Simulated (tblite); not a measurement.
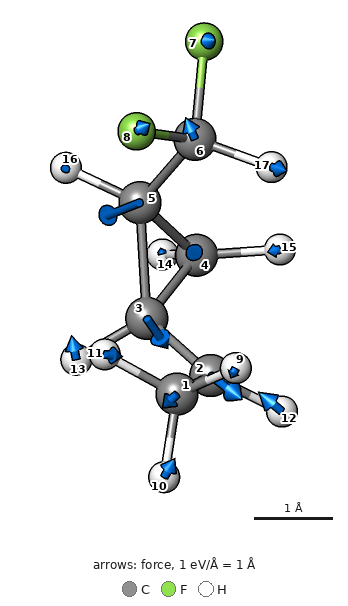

Starting geometry of C₆H₉F₂ (multiplicity 2) with the computed forces as blue arrows. A ball-and-stick model, seen from a free direction.

The calculation used tblite, GFN2-xTB geometry optimisation, gas phase. 

Q: Is this structure relaxed? If not, where do the atoms go?

A: It isn't relaxed: the largest force vector, on C5, is 1.12 eV/Å. The final displacements have little in common with the starting forces (cosine between the two patterns 0.14). The atom that moves furthest after the best rigid fit is H11 (1.32 Å). Largest moves by element: H 1.32 Å, F 0.73 Å, C 0.54 Å. Some distances before and after: C3–C5 1.505 → 1.541 Å, C5–C6 1.476 → 1.497 Å, C4–C5 1.514 → 1.494 Å, C3–C4 1.501 → 1.515 Å. Among the angles between lasting bonds that change: C5–C3–H13 116.7° → 112.9°, C3–C5–C6 123.4° → 120.6°, C6–C5–H16 109.9° → 112.4°. Groups turn about C2–C3 by about 60°. After 131 geometry steps the energy has fallen by 4.98 kcal/mol. The run took 0.6 s on 1 thread of Arm Neoverse V2 (shared host).
